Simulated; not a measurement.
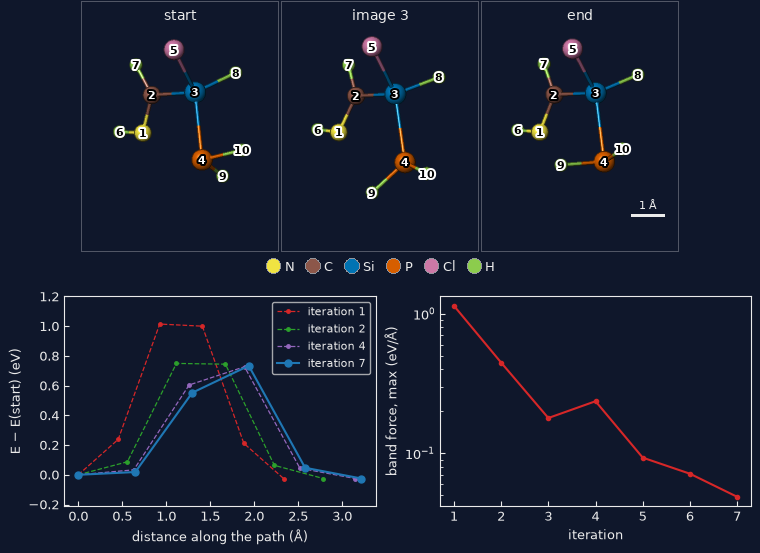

A search for the minimum-energy path of CH$_{5}$ClNPSi by the nudged elastic band. Images are numbered from 0 (start) to 5 (end). The plot follows the band through its iterations. A ball-and-stick model, seen from a free direction.

Method: RKS PBE0-D4/6-31G* in the program. Set-up: 4 movable images; no climbing image; force threshold 0.05 eV/Å; iteration limit 60; starting path by image-dependent pair potential.

**Judge this run.**

The run is converged, with reservations. The band converged in 7 iterations. The largest component of the band force went from 1.1 to 0.049 eV/Å. No image climbed, so unless symmetry puts the highest image on the saddle point, the true maximum along this path can be higher. The first iteration put the highest image at 1.01 eV. Forward barrier 0.73 eV, backward barrier 0.76 eV, with image 3 at the top; the reaction energy is −0.03 eV.

Cost: 72 s on 2 threads of Intel(R) Xeon(R) Platinum 8488C (Sapphire Rapids) (shared host), peak memory 0.24 GiB.
